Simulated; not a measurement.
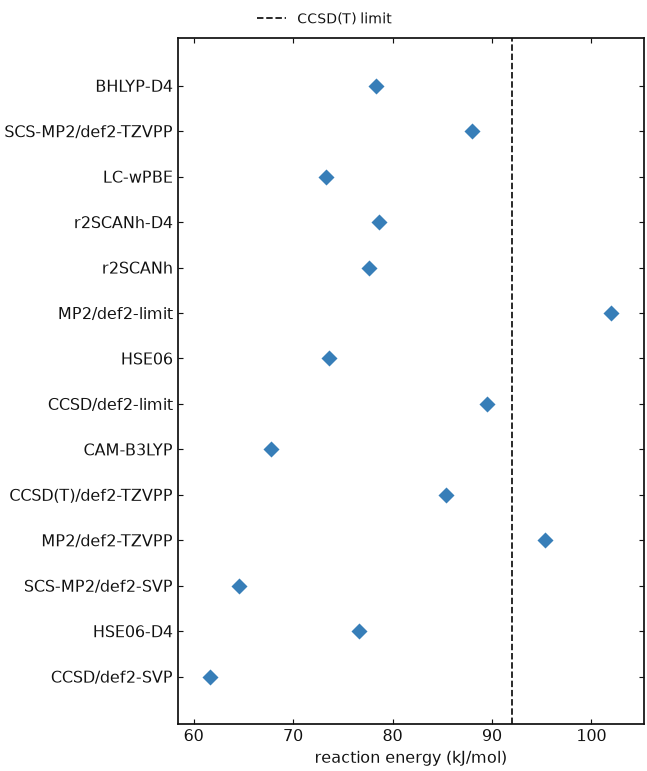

Electronic reaction energy of CH₈Sn₂ ([SnH3][CH2][SnH3]) + NH₃ (N) → CH₇NSn (N[CH2][SnH3]) + SnH₄ ([SnH4]) (SMILES in brackets) at several levels (functionals in def2-TZVPP unless a basis is named), isolated molecules at PBE0-D4 triple-zeta geometries, minima by their frequencies, no zero-point or thermal terms. The line is frozen-core CCSD(T) at the basis limit (MP2 extrapolated from triple and quadruple zeta, plus CCSD(T) less MP2 in a smaller set). No dispersion term is added to LC-wPBE, r2SCANh, HSE06 and CAM-B3LYP. The distance of SCS-MP2/def2-TZVPP, CCSD(T)/def2-TZVPP, MP2/def2-TZVPP, SCS-MP2/def2-SVP and CCSD/def2-SVP to the limit includes basis error. Core potentials past Kr. The limit lies 6.7 kJ/mol from CCSD(T)/def2-TZVPP, so the line itself is uncertain by a part of that.

What range do the values span, the line included?

Answer. From 61.7 kJ/mol (CCSD/def2-SVP) to 102.0 kJ/mol (MP2/def2-limit).

Which level comes closest to the line (CCSD(T) limit), and which misses most?

Answer. Closest CCSD/def2-limit (89.5 kJ/mol), against 92.0 kJ/mol; farthest CCSD/def2-SVP (61.7 kJ/mol).

Caveats: outer-core shells are correlated without core-valence functions, which makes the correlated values less sure; spin-orbit coupling is left out, and with Sn it can shift these values.
